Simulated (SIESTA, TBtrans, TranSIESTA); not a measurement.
# Green-function transport: 4 layers of CaO(001) between Nb(100) leads (relaxed at zero bias, lead layers held)

Aim: how much does the transmission of 4 layers of CaO(001) between Nb(100) leads (relaxed at zero bias, lead layers held) hang on the level of theory, and what does each level cost? The current runs along the third cell vector; the first and last atoms are layers of the leads.

Method: PBE, numerical atomic orbitals (DZP), PseudoDojo norm-conserving files converted to PSML; other levels are named step by step, in the first sound run; inputs show where later runs differ, in SIESTA 5.4.2, TranSIESTA 5.4.2 and TBtrans 5.4.2.

### 1. Starting point

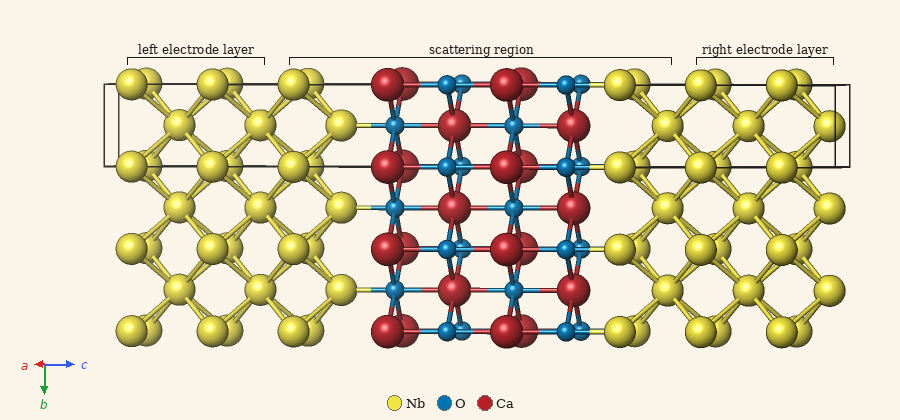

The starting structure, seen from the side, with the c axis across the page (niobium yellow, oxygen blue, calcium red). 1×3×1 cells are drawn. Some periodic images of atoms are drawn too.

The cell holds 20 atoms: 12 Nb, 4 O and 4 Ca. Cell: a = 3.320 Å, b = 3.320 Å, c = 29.980 Å, α = 90.0°, β = 90.0°, γ = 90.0°. Regions: left electrode layer, 4 atoms (4 Nb); scattering region, 12 atoms (4 Nb, 4 O and 4 Ca); right electrode layer, 4 atoms (4 Nb). The structure's axis is c.

### 2. Relaxation with the leads held

Contact distances set the coupling to the leads, so they are relaxed before any transport step; the lead layers are held so that they stay copies of the electrode cell.

The input, RELAX.fdf:

```
SystemLabel RELAX
NumberOfAtoms 20
NumberOfSpecies 3
%block ChemicalSpeciesLabel
  1 41 Nb
  2 8 O
  3 20 Ca
%endblock ChemicalSpeciesLabel
LatticeConstant 1.0 Ang
%block LatticeVectors
  3.320000 0.000000 0.000000
  0.000000 3.320000 0.000000
  0.000000 0.000000 29.980000
%endblock LatticeVectors
AtomicCoordinatesFormat Ang
%block AtomicCoordinatesAndAtomicSpecies
  0.000000 0.000000 0.830000 1
  1.660000 1.660000 2.490000 1
  0.000000 0.000000 4.150000 1
  1.660000 1.660000 5.810000 1
  0.000000 0.000000 7.470000 1
  1.660000 1.660000 9.130000 1
  1.660000 1.660000 11.330000 2
  0.000000 0.000000 11.330000 3
  0.000000 0.000000 13.770000 2
  1.660000 1.660000 13.770000 3
  1.660000 1.660000 16.210000 2
  0.000000 0.000000 16.210000 3
  0.000000 0.000000 18.650000 2
  1.660000 1.660000 18.650000 3
  0.000000 0.000000 20.850000 1
  1.660000 1.660000 22.510000 1
  0.000000 0.000000 24.170000 1
  1.660000 1.660000 25.830000 1
  0.000000 0.000000 27.490000 1
  1.660000 1.660000 29.150000 1
%endblock AtomicCoordinatesAndAtomicSpecies
XC.Functional GGA
XC.Authors PBE
PAO.BasisSize DZP
PAO.EnergyShift 0.01 Ry
PAO.SplitNorm 0.15
Mesh.Cutoff 250 Ry
ElectronicTemperature 800 K
Spin non-polarized
MaxSCFIterations 70
SCF.MustConverge true
SCF.DM.Tolerance 0.001
SCF.H.Tolerance 0.01 eV
SCF.Mixer.Method Pulay
SCF.Mixer.Weight 0.05
SCF.Mixer.History 10
WriteMullikenPop 1
%block kgrid.MonkhorstPack
  6 0 0 0.0
  0 6 0 0.0
  0 0 2 0.0
%endblock kgrid.MonkhorstPack
Diag.ParallelOverK true
MD.TypeOfRun Broyden
MD.Steps 16
MD.MaxForceTol 0.08 eV/Ang
MD.MaxDispl 0.15 Ang
Geometry.Must.Converge false
WriteForces true
WriteMDXmol true
%block Geometry.Constraints
  atom [1 -- 4]
  atom [17 -- 20]
%endblock Geometry.Constraints
```

The run is started by

```bash
> OMP_NUM_THREADS=1 mpirun -n 4 siesta RELAX.fdf > relax.out
```

What it wrote:

```text
[set-up: chosen lines alone; mixer, timer, moment and ruler lines and repeats of a warning are left out throughout]
                           *  WELCOME TO SIESTA  *
reinit: Reading from file RELAX.fdf
reinit: System Label: RELAX
Semicore shell(s) with  8 electrons included in the valence for Nb
Semicore shell(s) with  8 electrons included in the valence for Ca
%block PAO.Basis                 # Define Basis set
# WARNING: This information might be incomplete!
Nb                    5                    # Species label, number of l-shells
 n=4   0   1                         # n, l, Nzeta
   3.051
   1.000
 n=5   0   2                         # n, l, Nzeta
   7.969      5.996
   1.000      1.000
 n=4   1   1                         # n, l, Nzeta
   3.497
   1.000
 n=5   1   1                         # n, l, Nzeta
   7.969
   1.000
 n=4   2   2                         # n, l, Nzeta
   6.142      4.248
   1.000      1.000
O                     2                    # Species label, number of l-shells
 n=2   0   2                         # n, l, Nzeta
   3.532      2.299
   1.000      1.000
 n=2   1   2 P   1                   # n, l, Nzeta, Polarization, NzetaPol
   4.300      2.782
   1.000      1.000
Ca                    4                    # Species label, number of l-shells
 n=3   0   1                         # n, l, Nzeta
   3.189
   1.000
 n=4   0   2                         # n, l, Nzeta
   8.412      6.393
   1.000      1.000
 n=3   1   1                         # n, l, Nzeta
   3.626
   1.000
 n=4   1   1                         # n, l, Nzeta
   8.412
   1.000
%endblock PAO.Basis
siesta: System type = bulk
initatomlists: Number of atoms, orbitals, and projectors:     20   316   340
redata: Spin configuration                          = none
redata: Mesh Cutoff                                 =   250.0000 Ry
redata: Max. number of SCF Iter                     =       70
Total number of electrons:   220.000000
siesta: k-grid: Number of k-points = 46
  [ 1 -- 4 ]
  [ 17 -- 20 ]
                        Begin Broyden opt. move =      0
Attempting to read DM from file... Failed...
InitMesh: MESH = 32 x 32 x 288 = 294912
InitMesh: Mesh cutoff (required, used) =   250.000   255.049 Ry
[...]
iscf     Eharris(eV)        E_KS(eV)     FreeEng(eV)     dDmax    Ef(eV) dHmax(eV)
   scf:    1   -26146.210719   -26301.426495   -26301.628948  1.503776 -3.041000 28.141718
   scf:    2   -23502.051357   -25458.023968   -25458.261512  1.558608 -2.832979228.367619
   scf:    3   -26515.481132   -26310.641458   -26310.969364  1.209513 -3.125113 36.303072
   scf:    4   -26313.502711   -26313.504924   -26313.854246  0.112808 -3.411374 36.984070
   scf:    5   -26335.566855   -26325.486173   -26325.817900  0.096785 -3.472542 27.947942
   scf:    6   -26324.697773   -26338.514207   -26338.774006  0.288131 -3.761533 12.715680
   scf:    7   -26345.736207   -26343.568096   -26343.862501  0.090011 -3.904103  5.313514
   scf:    8   -26268.678709   -26318.169739   -26318.404618  0.247105 -3.716053 33.000469
   scf:    9   -26341.279786   -26330.745168   -26330.996279  0.055219 -3.751326 24.355843
   scf:   10   -26340.483606   -26335.923903   -26336.185448  0.033308 -3.768576 19.249072
   scf:   11   -26347.582428   -26343.379524   -26343.663707  0.078353 -3.779618  6.893407
   scf:   12   -26343.947024   -26344.724770   -26345.026426  0.066704 -3.858565  2.475674
[... 147 or more further cycles, with the geometry moves between them ...]
   scf:    5   -26341.654444   -26344.143500   -26344.429316  0.043293 -4.190987  8.254629
   scf:    6   -26344.436325   -26344.308298   -26344.593445  0.005005 -4.190426  7.629553
   scf:    7   -26345.722850   -26345.268720   -26345.546873  0.022532 -4.193526  2.342507
   scf:    8   -26344.472591   -26344.937994   -26345.220361  0.017729 -4.172203  4.904665
   scf:    9   -26345.323127   -26345.146861   -26345.427282  0.006655 -4.173294  3.583004
   scf:   10   -26345.452569   -26345.335665   -26345.613267  0.009718 -4.174877  1.626846
   scf:   11   -26345.013321   -26345.305404   -26345.578225  0.014211 -4.158099  2.127650
   scf:   12   -26345.354050   -26345.331638   -26345.605158  0.004450 -4.146114  1.863019
   scf:   13   -26345.407369   -26345.393985   -26345.669671  0.008256 -4.140711  0.252423
   scf:   14   -26345.394400   -26345.394802   -26345.670832  0.001322 -4.139926  0.009697
   scf:   15   -26345.394837   -26345.394823   -26345.670832  0.000106 -4.139877  0.012283
   scf:   16   -26345.394792   -26345.394809   -26345.670835  0.000071 -4.139814  0.002288
SCF Convergence by DM+H criterion
max |DM_out - DM_in|         :     0.0000711498
max |H_out - H_in|      (eV) :     0.0022883917
SCF cycle converged after 16 iterations
[...]
siesta: E_KS(eV) =           -26345.3948
[...]
Max    0.028812    constrained
[...]
outcoor: Relaxed atomic coordinates (Ang):
[...]
siesta: Final energy (eV):
siesta:  Band Struct. =   -5710.604673
siesta:       Kinetic =    8573.364284
siesta:       Hartree =    5827.771159
siesta:         Edftu =       0.000000
siesta:       Eso     =       0.000000
siesta:    Ext. field =       0.000000
siesta:         Exch. =   -5142.608838
siesta:         Corr. =    -380.724875
siesta:     Bulk bias =       0.000000
siesta:   Exch.-corr. =   -5523.333712
siesta:  Ion-electron =  -21441.741863
siesta:       Ion-ion =  -13781.454677
siesta:       Ekinion =       0.000000
siesta: D3 dispersion =       0.000000
siesta:         Total =  -26345.394809
siesta:         Fermi =      -4.139814
siesta: Atomic forces (eV/Ang):
siesta:      1    0.000000    0.000000   -0.060632
siesta:      2   -0.000000    0.000000    0.192883
siesta:      3    0.000000   -0.000000   -0.410342
siesta:      4    0.000000    0.000000   -0.190695
siesta:      5   -0.000000   -0.000000    0.028765
siesta:      6   -0.000000    0.000000   -0.025799
siesta:      7   -0.000000   -0.000000    0.001661
siesta:      8   -0.000000    0.000000   -0.007061
siesta:      9   -0.000000    0.000000   -0.009816
siesta:     10    0.000000   -0.000000   -0.009863
siesta:     11    0.000000    0.000000    0.009679
siesta:     12    0.000000   -0.000000    0.010248
siesta:     13   -0.000000   -0.000000   -0.002279
siesta:     14    0.000000    0.000000    0.007234
siesta:     15    0.000000   -0.000000    0.025578
siesta:     16    0.000000   -0.000000   -0.028812
siesta:     17   -0.000000    0.000000    0.190837
siesta:     18    0.000000   -0.000000    0.410385
siesta:     19    0.000000   -0.000000   -0.192860
siesta:     20   -0.000000    0.000000    0.060641
siesta: ----------------------------------------
siesta:    Tot   -0.000000   -0.000000   -0.000246
[...]
WARNING: BASIS_ENTHALPY and BASIS_HARRIS_ENTHALPY files are deprecated. They will be removed in future releases.
[...]
Mulliken Atomic Populations:
Atom #   charge [q] valence [e]  Species
     1     0.001569   12.998431  Nb
     2     0.001909   12.998091  Nb
     3    -0.008422   13.008422  Nb
     4     0.002922   12.997078  Nb
     5    -0.029383   13.029383  Nb
     6    -0.134485   13.134485  Nb
     7    -0.917482    6.917482  O
     8     1.037752    8.962248  Ca
     9    -1.026041    7.026041  O
    10     1.071641    8.928359  Ca
    11    -1.026036    7.026036  O
    12     1.071639    8.928361  Ca
    13    -0.917466    6.917466  O
    14     1.037745    8.962255  Ca
    15    -0.134459   13.134459  Nb
    16    -0.029384   13.029384  Nb
    17     0.002922   12.997078  Nb
    18    -0.008421   13.008421  Nb
    19     0.001909   12.998091  Nb
    20     0.001569   12.998431  Nb
--------------------
 Total    -0.000000
[...]
Job completed
Job completed
```

Elapsed: 6.9 min, on 4 MPI ranks of Arm Neoverse V2, shared host; peak memory 1.1 GiB.

The steps of the relaxation:

| step | energy less that of the first step (eV) |
| --- | --- |
| 1 | 0.0000 |
| 2 | -0.2613 |
| 3 | -0.4574 |
| 4 | -0.4963 |
| 5 | -0.5068 |
| 6 | -0.5472 |
| 7 | -0.4949 |
| 8 | -0.5356 |
| 9 | -0.5557 |

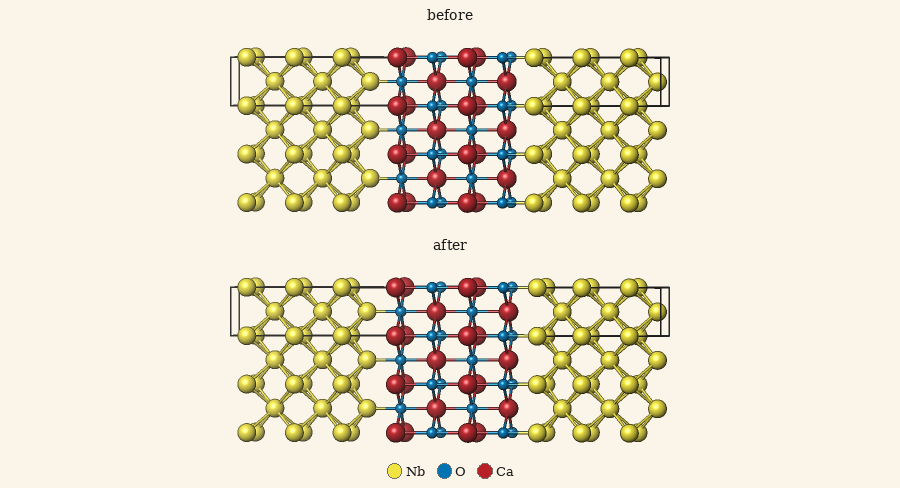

Before and after, at one scale.

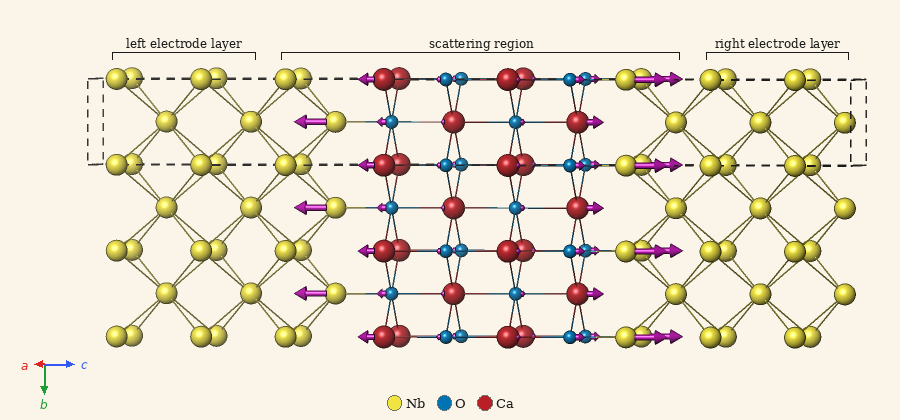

Displacements in the relaxation, exaggerated; the longest in the cell stands for 0.22 Å. 1×3×1 cells are drawn. Some periodic images of atoms are drawn too.

The atoms that moved most (Å):

| atom | dx | dy | dz | length |
| --- | --- | --- | --- | --- |
| Nb15 | 0.000 | 0.000 | 0.220 | 0.220 |
| Nb6 | 0.000 | 0.000 | -0.220 | 0.220 |
| Ca8 | 0.000 | 0.000 | -0.115 | 0.115 |
| Ca14 | 0.000 | 0.000 | 0.115 | 0.115 |
| O13 | 0.000 | 0.000 | 0.064 | 0.064 |
| O7 | 0.000 | 0.000 | -0.064 | 0.064 |
| O11 | 0.000 | 0.000 | 0.029 | 0.029 |
| O9 | 0.000 | 0.000 | -0.029 | 0.029 |

Final coordinates:

```cif
data_structure
_symmetry_space_group_name_H-M 'P 1'
_symmetry_Int_Tables_number 1
_cell_length_a 3.3200
_cell_length_b 3.3200
_cell_length_c 29.9800
_cell_angle_alpha 90.000
_cell_angle_beta 90.000
_cell_angle_gamma 90.000
_cell_volume 330.45
loop_
_atom_site_label
_atom_site_type_symbol
_atom_site_fract_x
_atom_site_fract_y
_atom_site_fract_z
_atom_site_occupancy
Nb1 Nb 0.00000 0.00000 0.02769 1
Nb2 Nb 0.50000 0.50000 0.08306 1
Nb3 Nb 0.00000 0.00000 0.13843 1
Nb4 Nb 0.50000 0.50000 0.19380 1
Nb5 Nb 0.00000 0.00000 0.24902 1
Nb6 Nb 0.50000 0.50000 0.29720 1
O7 O 0.50000 0.50000 0.37578 1
Ca8 Ca 0.00000 0.00000 0.37409 1
O9 O 0.00000 0.00000 0.45834 1
Ca10 Ca 0.50000 0.50000 0.45846 1
O11 O 0.50000 0.50000 0.54166 1
Ca12 Ca 0.00000 0.00000 0.54154 1
O13 O 0.00000 0.00000 0.62423 1
Ca14 Ca 0.50000 0.50000 0.62591 1
Nb15 Nb 0.00000 0.00000 0.70280 1
Nb16 Nb 0.50000 0.50000 0.75098 1
Nb17 Nb 0.00000 0.00000 0.80620 1
Nb18 Nb 0.50000 0.50000 0.86157 1
Nb19 Nb 0.00000 0.00000 0.91694 1
Nb20 Nb 0.50000 0.50000 0.97231 1
```

Numbers from this step:

```
free energy                            : -26345.6708 eV
Fermi energy                           : -4.140 eV
orbitals                               : 316
largest force component on a free atom : 0.02881 eV/Å
geometry steps                         : 10
```

The path lists 9 of the run's 10 geometries; the energy of the last one is missing from the table. From the first geometry to the last the energy changes by -0.562 eV.

### 3. One principal layer of the lead

This step: PBE, numerical atomic orbitals (DZP), PseudoDojo norm-conserving files converted to PSML; periodic bulk run (SIESTA 5.4.2).

System of this step: principal layer of the lead. It takes space group Im-3m (No. 229, cubic). Conventional cell: a = 3.320 Å, b = 3.320 Å, c = 3.320 Å, α = 90.00°, β = 90.00°, γ = 90.00°. Nearest to Nb lie 8 Nb at 2.88 Å.

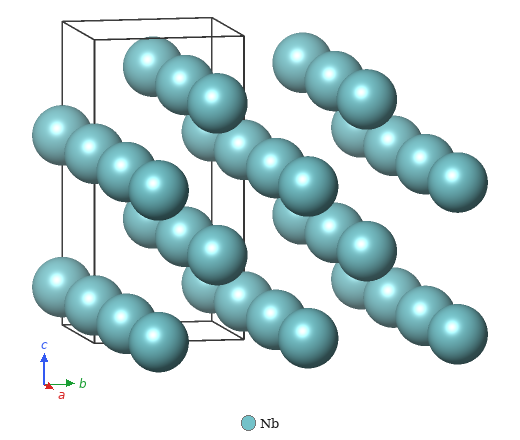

The cell of this step (niobium teal). 3×2×1 cells are drawn. Some periodic images of atoms are drawn too.

The half-infinite leads enter through self-energies, which come from the Hamiltonian of one bulk principal layer. This run also gives the lead's Fermi level, to which the junction is matched.

The input, ELEC.fdf:

```
SystemLabel ELEC
NumberOfAtoms 4
NumberOfSpecies 3
%block ChemicalSpeciesLabel
  1 41 Nb
  2 8 O
  3 20 Ca
%endblock ChemicalSpeciesLabel
LatticeConstant 1.0 Ang
%block LatticeVectors
  3.320000 0.000000 0.000000
  0.000000 3.320000 0.000000
  0.000000 0.000000 6.640000
%endblock LatticeVectors
AtomicCoordinatesFormat Ang
%block AtomicCoordinatesAndAtomicSpecies
  0.000000 0.000000 0.830000 1
  1.660000 1.660000 2.490000 1
  0.000000 0.000000 4.150000 1
  1.660000 1.660000 5.810000 1
%endblock AtomicCoordinatesAndAtomicSpecies
XC.Functional GGA
XC.Authors PBE
PAO.BasisSize DZP
PAO.EnergyShift 0.01 Ry
PAO.SplitNorm 0.15
Mesh.Cutoff 300 Ry
ElectronicTemperature 300 K
Spin non-polarized
MaxSCFIterations 200
SCF.MustConverge true
SCF.DM.Tolerance 0.0001
SCF.H.Tolerance 0.001 eV
SCF.Mixer.Method Pulay
SCF.Mixer.Weight 0.05
SCF.Mixer.History 10
WriteMullikenPop 1
%block kgrid.MonkhorstPack
  8 0 0 0.0
  0 8 0 0.0
  0 0 14 0.0
%endblock kgrid.MonkhorstPack
Diag.ParallelOverK true
TS.HS.Save true
TS.DE.Save true
```

The run is started by

```bash
> OMP_NUM_THREADS=1 mpirun -n 4 siesta ELEC.fdf > dzp.lead.out
```

What it wrote:

```text
[set-up: chosen lines alone; mixer, timer, moment and ruler lines and repeats of a warning are left out throughout]
                           *  WELCOME TO SIESTA  *
reinit: Reading from file ELEC.fdf
reinit: System Label: ELEC
Semicore shell(s) with  8 electrons included in the valence for Nb
Semicore shell(s) with  8 electrons included in the valence for Ca
%block PAO.Basis                 # Define Basis set
# WARNING: This information might be incomplete!
Nb                    5                    # Species label, number of l-shells
 n=4   0   1                         # n, l, Nzeta
   3.051
   1.000
 n=5   0   2                         # n, l, Nzeta
   7.969      5.996
   1.000      1.000
 n=4   1   1                         # n, l, Nzeta
   3.497
   1.000
 n=5   1   1                         # n, l, Nzeta
   7.969
   1.000
 n=4   2   2                         # n, l, Nzeta
   6.142      4.248
   1.000      1.000
O                     2                    # Species label, number of l-shells
 n=2   0   2                         # n, l, Nzeta
   3.532      2.299
   1.000      1.000
 n=2   1   2 P   1                   # n, l, Nzeta, Polarization, NzetaPol
   4.300      2.782
   1.000      1.000
Ca                    4                    # Species label, number of l-shells
 n=3   0   1                         # n, l, Nzeta
   3.189
   1.000
 n=4   0   2                         # n, l, Nzeta
   8.412      6.393
   1.000      1.000
 n=3   1   1                         # n, l, Nzeta
   3.626
   1.000
 n=4   1   1                         # n, l, Nzeta
   8.412
   1.000
%endblock PAO.Basis
siesta: System type = bulk
initatomlists: Number of atoms, orbitals, and projectors:      4    76    72
redata: Spin configuration                          = none
redata: Mesh Cutoff                                 =   300.0000 Ry
redata: Max. number of SCF Iter                     =      200
Total number of electrons:    52.000000
siesta: k-grid: Number of k-points = 488
Attempting to read DM from file... Failed...
InitMesh: MESH = 36 x 36 x 72 = 93312
InitMesh: Mesh cutoff (required, used) =   300.000   324.961 Ry
[...]
iscf     Eharris(eV)        E_KS(eV)     FreeEng(eV)     dDmax    Ef(eV) dHmax(eV)
   scf:    1    -6754.070639    -6773.081475    -6773.093481  0.526254 -3.114716  5.686285
   scf:    2    -6774.182425    -6773.636657    -6773.648415  0.037986 -3.201738  5.223705
   scf:    3    -6778.350774    -6776.643032    -6776.654713  0.345090 -4.168446  0.108841
   scf:    4    -6776.640636    -6776.643887    -6776.656097  0.016405 -4.121318  0.179171
   scf:    5    -6776.647323    -6776.646011    -6776.658096  0.006923 -4.192911  0.007949
   scf:    6    -6776.646003    -6776.646008    -6776.658097  0.000390 -4.187787  0.004258
   scf:    7    -6776.646025    -6776.646017    -6776.658099  0.000296 -4.189107  0.000331
mix: Pulay -- inversion failed, > SVD [rank/size] 3 / 6
   scf:    8    -6776.646017    -6776.646017    -6776.658099  0.000004 -4.189087  0.000284
SCF Convergence by DM+H criterion
max |DM_out - DM_in|         :     0.0000039908
max |H_out - H_in|      (eV) :     0.0002842321
SCF cycle converged after 8 iterations
[...]
siesta: E_KS(eV) =            -6776.6460
[...]
Max    0.000000    constrained
[...]
siesta: Final energy (eV):
siesta:  Band Struct. =   -1416.635031
siesta:       Kinetic =    1967.028169
siesta:       Hartree =     814.526539
siesta:         Edftu =       0.000000
siesta:       Eso     =       0.000000
siesta:    Ext. field =       0.000000
siesta:         Exch. =   -1319.480680
siesta:         Corr. =     -99.450600
siesta:     Bulk bias =       0.000000
siesta:   Exch.-corr. =   -1418.931280
siesta:  Ion-electron =   -3940.577686
siesta:       Ion-ion =   -4198.691760
siesta:       Ekinion =       0.000000
siesta: D3 dispersion =       0.000000
siesta:         Total =   -6776.646017
siesta:         Fermi =      -4.189087
[...]
WARNING: BASIS_ENTHALPY and BASIS_HARRIS_ENTHALPY files are deprecated. They will be removed in future releases.
[...]
Mulliken Atomic Populations:
Atom #   charge [q] valence [e]  Species
     1     0.000000   13.000000  Nb
     2    -0.000000   13.000000  Nb
     3     0.000000   13.000000  Nb
     4    -0.000000   13.000000  Nb
--------------------
 Total     0.000000
[...]
Job completed
Job completed
```

Elapsed: 11 s, on 4 MPI ranks; peak memory 0.77 GiB.

Numbers from this step:

```
free energy                                    : -6776.6581 eV
Fermi energy                                   : -4.189 eV
orbitals                                       : 76
largest coupling past the next principal layer : 0 eV
```

SIESTA lists orbital radii in bohr. The longest on the lead's atoms, 7.97 bohr, is 4.22 Å, so two such orbitals overlap up to 8.43 Å; the nearest atoms of layers two apart are 8.63 Å apart. The projectors of the pseudopotentials let the Hamiltonian reach a little farther than the overlap.

The open system couples each principal layer to its neighbours alone. The stored Hamiltonian has no element past the next layer.

(Continued in part 2 of 4.)

[Logs are printed without paths, hosts, clocks, repeated set-up lines and the standing remarks that a program may print on its own settings, such as how far it seeks lower states.]

[Hosts, paths, dates, database ids (printed as entryN), source tags and the programs' standing remarks are cut or masked in the printed files.]

[The hand estimate by Mott's formula is printed only where it lies within 25 % of the full integral.]
